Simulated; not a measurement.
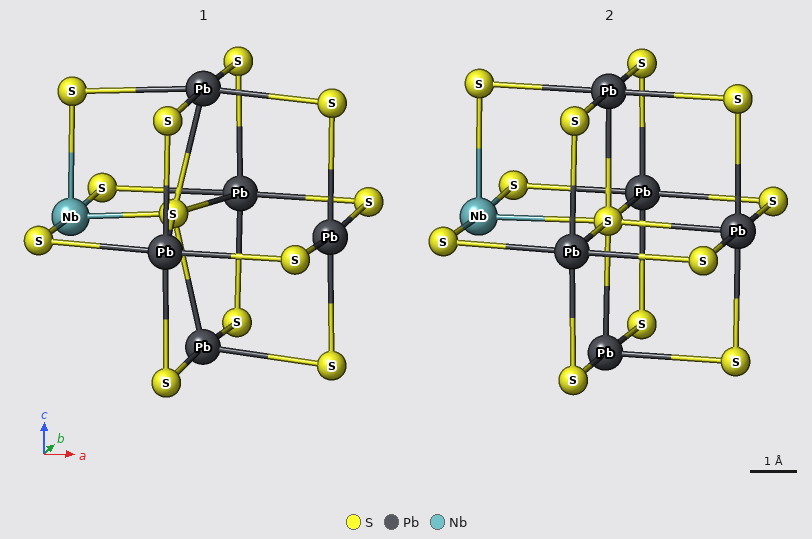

Two geometries of a defect cell of composition S32Pb31Nb (cell charge −1), drawn at one scale. One is the start of a relaxation, the other its converged end. A ball-and-stick model of the atoms within 4.2 Å of the atom that moves most (axes of the cell of the calculation (origin shifted)), seen slightly off an axis.

Level of theory: DFT, PBEsol, PAW, plane waves. Settings: plane-wave cutoff 420 eV; k-point mesh 1 × 1 × 1; mesh shifted by (0.25, 0.25, 0.25); no spin polarisation; atoms relaxed in a fixed cell; force threshold 0.03 eV/Å; at most 80 steps.

Q: Which geometry has the lower energy?

A: Structure 1 is the relaxed one. The energy falls by 2.217 eV per cell of the calculation in 12 geometry steps. The largest force component goes from 1.2 to 0.027 eV/Å. An S atom moves most: 0.65 Å along [−3 −1 1]. By element the largest moves are S 0.65 Å, Pb 0.21 Å, Nb 0.07 Å. The lattice vectors keep their values. Some distances before and after: Pb–S 2.953 → 3.529 Å, Nb–S 2.976 → 2.419 Å, Nb–S 2.947 → 2.410 Å, Nb–S 2.948 → 2.719 Å. Bond angles that change, for instance: Pb–S–Pb 178.7° → 153.9°, Pb–S–Pb 179.1° → 154.7°, Pb–S–Nb 91.7° → 108.6°.

Limits of the set-up: the cell is charged, on a uniform background, and energies carry no finite-size correction.

Time and hardware: the PBEsol relaxation behind this (64 atoms in its input) took 11 s (wall time) on one NVIDIA GB200 GPU, with 8 threads of Arm Neoverse V2. The command was `dft run in.yaml --threads 8 --pin off --max-ram 118750MiB --runs-dir r --events-out ev --progress --plain --backend cuda --devices 0, --max-vram 170GiB`. The host was shared, and the program was a development build.
